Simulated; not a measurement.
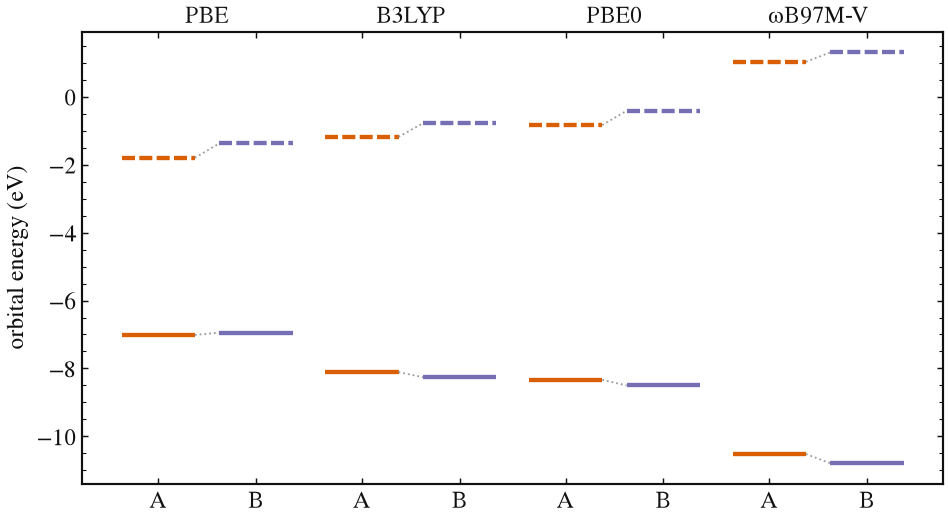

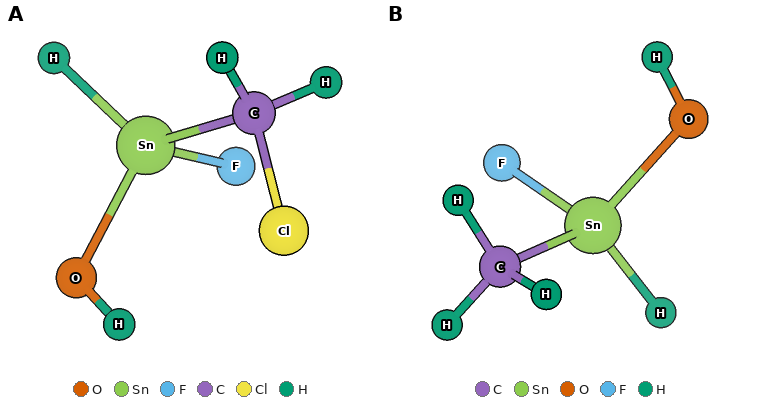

One change: A, CH₄ClFOSn (SMILES [OH][Sn@H]([F])[CH2]Cl), becomes B, CH₅FOSn (SMILES [CH3][Sn@H]([OH])[F]). Cl on C is replaced by H. HOMO (solid) and LUMO (dashed) computed in def2-TZVPP at PBE0-D4/def2-TZVP geometries, both minima by their frequencies, gas phase. Empty levels above zero depend strongly on the basis.

### What does the change do to HOMO and LUMO?

PBE: the HOMO rises by 0.07 eV, the LUMO rises by 0.42 eV, and the separation goes from 5.21 to 5.57 eV. B3LYP: the HOMO falls by 0.15 eV, the LUMO rises by 0.40 eV, and the separation goes from 6.93 to 7.47 eV. PBE0: the HOMO falls by 0.17 eV, the LUMO rises by 0.42 eV, and the separation goes from 7.50 to 8.09 eV. ωB97M-V: the HOMO falls by 0.27 eV, the LUMO rises by 0.28 eV, and the separation goes from 11.54 to 12.09 eV.

### Do the functionals agree on the effect?

Not on every direction; the HOMO shift lies between −0.27 and 0.07 eV and the LUMO shift between 0.28 and 0.42 eV, while the separations themselves differ by up to 6.5 eV between functionals.

Note: core potentials past krypton; spin-orbit coupling is left out, and with Sn it can shift these values; one conformer of each flexible molecule.
